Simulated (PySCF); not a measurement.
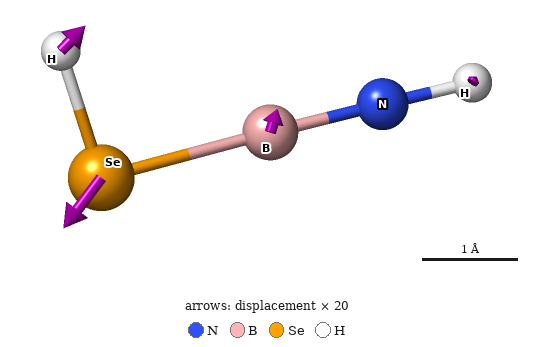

This is a relaxation of BNH2Se. The starting structure is drawn; purple arrows show the displacements, 20 times their true length. The two geometries are superimposed by the best rigid fit.

Style: ball-and-stick. Shown at a tilt.

Method: PySCF 2.14.0, RKS PBE0-D4/def2-TZVP, density fitting. 

Q: Which element moves most?

A: Selenium: up to 0.033 Å, against 0.019 Å for hydrogen.

Q: What did the optimiser do to the structure, and how much energy did it gain?

A: The energy falls by 0.61 kcal/mol in 4 geometry steps. The largest move after the best rigid fit is that of the Se atom, 0.033 Å. Largest moves by element: Se 0.033 Å, H 0.019 Å, B 0.013 Å, N 0.004 Å. Among the contacts that change: B–Se 1.875 → 1.908 Å, H–Se 1.442 → 1.469 Å, B–N 1.243 → 1.236 Å. Bond angles that change, for instance: B–Se–H 95.1° → 92.4°. Cost: 49 s on 2 threads of Arm Neoverse V1, on a shared host.
